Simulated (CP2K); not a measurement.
# Core excitations of 1,2,4-triazole at the N K edge

1,2,4-triazole (C₂H₃N₃) as a free molecule: its N 1s excitations, computed by linear-response time-dependent DFT in CP2K (PBE with 45 % exact exchange, aug-cc-pVDZ basis) at a relaxed geometry; the core level is corrected by the GW2X method. Each line is drawn as a Gaussian of 0.5 eV full width. Dashed lines mark the ionisation thresholds.

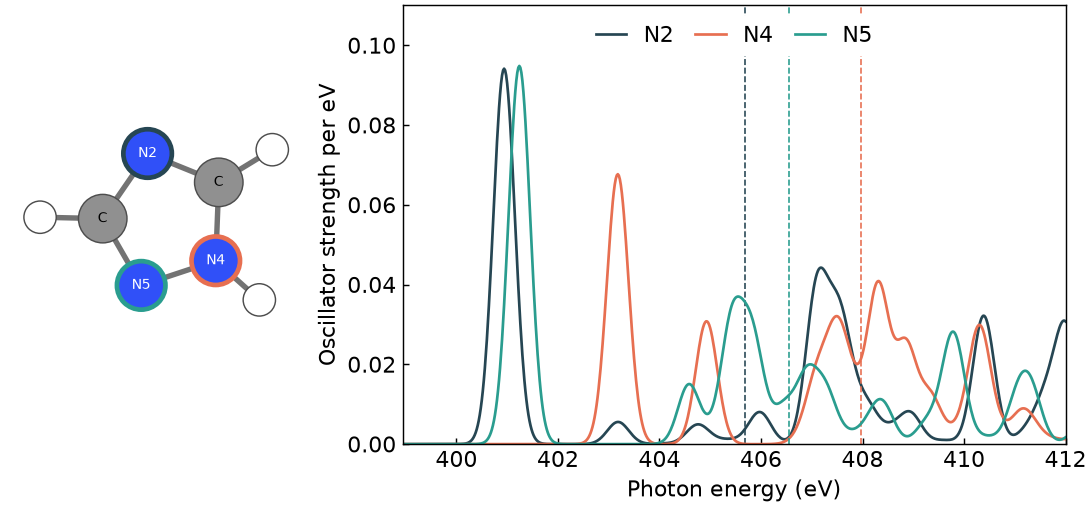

**Which N atom has its first maximum at the lowest photon energy?** N2 (bonded to two C), at 400.9 eV.

**How far apart are the first maxima of N2 and N4?** 2.2 eV.

The level of N4 is the deepest: its ionisation energy, 408.0 eV, exceeds that of N2 by 2.3 eV. Vibrations are left out, and the scale can be off by about 1 eV. Past the threshold the finite basis replaces the continuum by separate lines, which shouldn't be read one by one.

Cost of the run (CP2K, core-level spectrum, PBEh(45%), all-electron, C2H3N3, 8 atoms, basis aug-cc-pVDZ): 18 s of wall time on 2 threads of Arm Neoverse V2, shared host.
